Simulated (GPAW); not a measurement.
# CaBr2 (2H monolayer): G0W0 with GPAW, start to end, part 2 of 2

Aim: the G0W0 gap of CaBr2 (2H monolayer) on PBE, step by step.

GPAW 26.7.0; PBE and many-body steps on it, plane waves. Known limits of the many-body steps: not at the basis limit; no spin-orbit coupling.

So far. Step 4 (Bands along the symmetry lines): The gap is 4.203 eV, −0.014 eV from the run before at this level. Step 5 (Empty states on the mesh, 6×6×1 mesh, 361 bands): On this mesh the gap is 4.203 eV.

### 6. Screening and self-energy, 6×6×1 mesh, 163 bands, screening to 48 eV

Now the one-shot GW correction: screening in the RPA, then the self-energy of the levels asked for.

This step: G0W0 on PBE, plane waves, PAW.

run.py reads:

```python
import json
import numpy as np
from gpaw.mpi import world
from gpaw.response.g0w0 import G0W0

gw = G0W0('full.gpw',
    filename='gw',
    kpts=[0, 6],
    bands=(10, 14),
    ecut=48,
    nbands=163,
    truncation='2D',
    integrate_gamma='sphere',
    q0_correction=True,
    frequencies={'type': 'nonlinear', 'domega0': 0.15, 'omega2': 15.0},
    eta=0.1,
    nblocksmax=True)
gw.calculate()
res = {mode: {k: v for k, v in r.items() if k != 'sigma_eskwn'}
       for mode, r in gw.all_results.items()}

if world.rank == 0:
    with open('result.json', 'w') as f:
        json.dump(res, f, default=lambda x: x.tolist())
```

On the command line:

```sh
mpirun -n 8 gpaw python run.py
```

Numbers of over 12 decimals in the logs are rounded to 6 here.

The program printed:

```text
Using integrator: PointIntegrator
NonLinearFrequencyDescriptor(from 0.000 to 87.934 eV, 172 points)
Nonperiodic BCs:  [False False  True]
Using integrator: PointIntegrator
NonLinearFrequencyDescriptor(from 0.000 to 87.934 eV, 172 points)
Nonperiodic BCs:  [False False  True]
Applying analytical 2D correction to W:
    Evaluating Gamma point contribution to W on a 23x23x1 grid
  ___  _ _ _
 |   || | | |
 | | || | | |
 |__ ||_____|
 |___|

BZ k-points: Symmetries present (total): 12

  [... matrices ...]
36 k-points: 6 x 6 x 1 Monkhorst-Pack grid + [1/12,1/12,0.000000]
7 k-points in the irreducible part of the Brillouin zone
       k-points in crystal coordinates                weights
   0:     0.00000000    0.00000000    0.00000000          1/36
   1:     0.16666667    0.00000000    0.00000000          6/36
   2:     0.33333333   -0.16666667    0.00000000          6/36
   3:     0.33333333    0.00000000    0.00000000          6/36
   4:     0.33333333    0.33333333    0.00000000          2/36
   5:     0.50000000    0.33333333    0.00000000         12/36
   6:     0.50000000    0.50000000    0.00000000          3/36

Distributing spins, k-points and bands (1 x 2 x 4) over 1 process
Number of blocks: 8

Quasi particle states:
k-points (IBZ indices): [0, 6]
Band range: (10, 14)
  [... matrices ...]
Computational parameters:
Plane wave cut-off: 48 eV
Number of bands: 163
Coulomb cutoff: 2D
Broadening: 0.1 eV

fxc modes: GW
Kernel: RPA
Using full-frequency real axis integration
Summing all q:

Calculating screened Coulomb potential
2D Coulomb truncation
NonLinearFrequencyDescriptor(from 0.000 to 87.934 eV, 172 points)
Removing empty qpoint cache files...

Calculating chi0 body with:
    Ground state adapter containing:
    Number of spins: 1
    Number of kpoints: 36
    Number of irreducible kpoints: 7
    Number of completely occupied states: 12
    Number of partially occupied states: 12
    Occupied states memory: 5.81396484375 M / cpu

    Linear response parametrization:
    q_c: [1.3877787807814457e-17, 1.3877787807814457e-17, 0.0]
    Number of frequency points: 172
    Planewave cutoff: 48.0
    Number of bands: 163
    Number of planewaves: 179
    Broadening (eta): 0.1
    comm.size: 8
    kncomm.size: 1
    blockcomm.size: 8

    Memory estimate of potentially large arrays:
        chi0_wGG: 10.511497 M / cpu
Integrating chi0 body.

Symmetries of q_c:
    Direct symmetries (Uq -> q): 12
    Indirect symmetries (TUq -> q): 12
In total 24 allowed symmetries.

  [... matrices ...]
7 groups of equivalent kpoints. 80.555556% reduction.

Integral kind: spectral function
Integrating chi0 head and wings.

Symmetries of q_c:
    Direct symmetries (Uq -> q): 12
    Indirect symmetries (TUq -> q): 12
In total 24 allowed symmetries.

  [... matrices ...]
7 groups of equivalent kpoints. 80.555556% reduction.

Integral kind: spectral function wings

Calculating chi0 body with:
    Ground state adapter containing:
    Number of spins: 1
    Number of kpoints: 36
    Number of irreducible kpoints: 7
    Number of completely occupied states: 12
    Number of partially occupied states: 12
[... the further q-points ...]

Results:
f:      Occupation numbers
eps:     KS-eigenvalues [eV]
vxc:     KS vxc [eV]
exx:     Exact exchange [eV]
sigma:   Self-energies [eV]
dsigma:  Self-energy derivatives
Z:       Renormalization factors
qp:      QP-energies [eV]

k-point 0 (0): (0.000, 0.000, 0.000)                GW
band       f     eps     vxc     exx   sigma  dsigma       Z      qp
                                                                   GW
  10   1.000  -4.002 -15.957 -19.518   1.783  -0.239   0.807  -5.438
  11   1.000  -3.998 -15.188 -18.986   1.815  -0.260   0.794  -5.572
  12   0.000   0.791  -8.783  -5.062  -2.558  -0.174   0.852   1.782
  13   0.000   1.472 -13.957  -7.342  -3.436  -0.227   0.815   4.062

k-point 1 (6): (0.500, 0.500, 0.000)                GW
band       f     eps     vxc     exx   sigma  dsigma       Z      qp
                                                                   GW
  10   1.000  -4.448 -15.434 -19.263   1.878  -0.256   0.796  -6.001
  11   1.000  -3.895 -15.644 -19.346   1.812  -0.246   0.803  -5.412
  12   0.000   0.308 -10.946  -5.688  -3.030  -0.194   0.838   2.174
  13   0.000   2.290 -14.298  -7.779  -3.311  -0.241   0.806   4.874
```

It took 47 s on 8 MPI ranks of Arm Neoverse V1, shared host; peak memory 2.9 GiB.

This step gave:

```yaml
g0w0_gap_on_the_points_computed: 7.194 eV
least_direct_g0w0_gap_on_the_computed_points: 7.220 eV
z_at_the_valence_top: 0.8028
z_at_the_conduction_bottom: 0.8518
starting_gap_on_the_mesh: 4.203 eV
k_of_the_valence_top: 0.5, 0.5, 0
k_of_the_conduction_bottom: 0, 0, 0
```

The gap on the mesh goes from 4.20 eV to 7.19 eV, a correction of +2.99 eV.

Limits: finite bands, cutoff and mesh; no spin-orbit coupling. v1 is the top filled band, c1 the lowest empty one. Levels before and after the correction, in eV, zero at the valence-band top of each column:

```csv
,conduction bottom,valence top
Kohn-Sham,4.20,0.00
G0W0,7.19,0.00
```

```csv
,level,energy (eV)
Kohn-Sham,Γ v2,-0.107
Kohn-Sham,Γ v1,-0.103
Kohn-Sham,Γ c1,4.686
Kohn-Sham,Γ c2,5.367
Kohn-Sham,(0.5 0.5 0) v2,-0.553
Kohn-Sham,(0.5 0.5 0) v1,0.000
Kohn-Sham,(0.5 0.5 0) c1,4.203
Kohn-Sham,(0.5 0.5 0) c2,6.185
G0W0,Γ v2,-0.025
G0W0,Γ v1,-0.160
G0W0,Γ c1,7.194
G0W0,Γ c2,9.474
G0W0,(0.5 0.5 0) v2,-0.589
G0W0,(0.5 0.5 0) v1,0.000
G0W0,(0.5 0.5 0) c1,7.587
G0W0,(0.5 0.5 0) c2,10.287
```

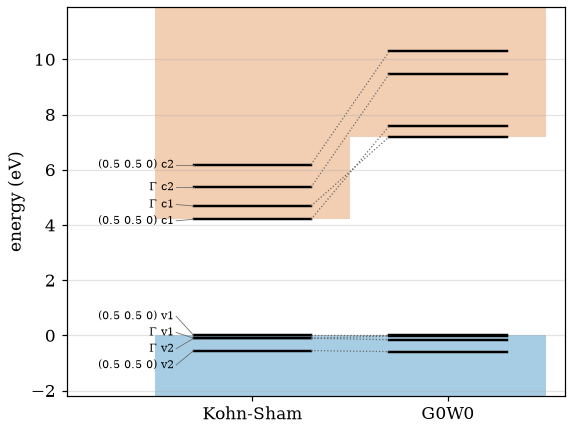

Levels before and after the correction. Shaded: valence and conduction bands.

### 7. Where the time went

Times are wall times on the hardware named with each run, good to a factor of about two.

```csv
step,time,share,memory (GiB)
relaxation,34 s,16 %,1.7
ground state,7.8 s,4 %,1.3
bands along the symmetry lines,11 s,5 %,1.4
empty states on the mesh,1.8 min,51 %,11
screening and self-energy,47 s,23 %,2.9
```

### 8. What came out

```yaml
pbe_gap: 4.20 eV, indirect (only 1 meV under the direct gap)
g0w0_gap_on_the_mesh: 7.19 eV
gw_settings: 6×6×1 mesh, 163 bands, screening to 48 eV, full frequency, Hilbert transform
known_limits: not at the basis limit; no spin-orbit coupling
```

In words: G0W0 moves the gap on the mesh from 4.20 eV to 7.19 eV (+2.99 eV), with Z of 0.80 and 0.85 at the edges. Only 2 of the mesh's irreducible points were corrected, so a valley elsewhere could overtake. The dearest step here is «empty states on the mesh». Bands and cutoff are finite, so the gap is not at the basis limit. The miss can reach some tenths of an eV and take either sign; the mesh is an error of its own. These stock PAW sets were not made for GW; the filled d or f shell of Br lies in the frozen core, which bears on start and correction. In the G0W0 run levels were corrected at 2 k points alone, so a gap called «on the mesh» is the least over those, and an edge elsewhere would be missed. The many-body steps are scalar-relativistic: spin-orbit coupling is not in them.

[Paths, hosts, dates, memory and timing lines, banners, echoed tables and standing remarks are left out of the program output.]

[Logs are printed without paths, hosts, clocks, repeated set-up lines and the standing remarks that a program may print on its own settings, such as how far it seeks lower states.]

[Runs of the session that timed out or met a known fault of the program may be left out.]

[Hosts, paths, dates, database ids (printed as entryN), source tags and the programs' standing remarks are cut or masked in the printed files.]
